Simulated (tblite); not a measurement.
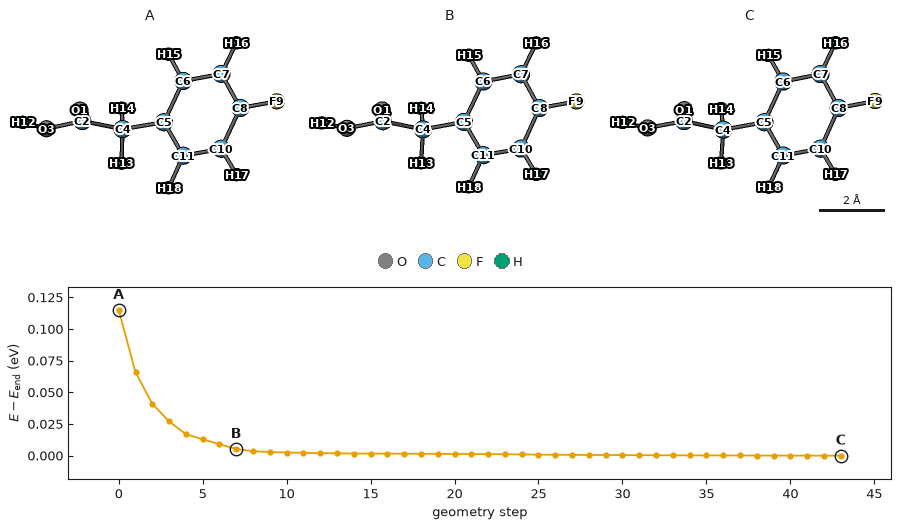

Frames of a relaxation of C₈H₇FO₂, marked on the history of the run. The picture is a ball-and-stick view, seen at a tilt.

The calculation used GFN2-xTB geometry optimisation, gas phase (tblite). 

Q: What happens along the run?

A: The largest move after the best rigid fit is that of O1, 0.14 Å. By element the largest moves are O 0.14 Å, C 0.06 Å, F 0.06 Å, H 0.05 Å. Among the contacts that change: C5–C6 1.412 → 1.389 Å, C4–H13 1.113 → 1.092 Å, C6–C7 1.402 → 1.383 Å, O1–C2 1.217 → 1.198 Å. Bond angles that change, for instance: C2–O3–H12 104.0° → 110.4°, C2–C4–C5 114.2° → 111.4°, C5–C4–H13 108.8° → 111.4°. The energy falls by 0.115 eV in 43 geometry steps. The run took 0.24 s on 2 threads of Intel(R) Xeon(R) Platinum 8488C (shared host). From step 0 to 7: O1 moves most (0.07 Å), energy −0.110 eV. From step 7 to 43: O1 moves most (0.07 Å), energy −0.005 eV.
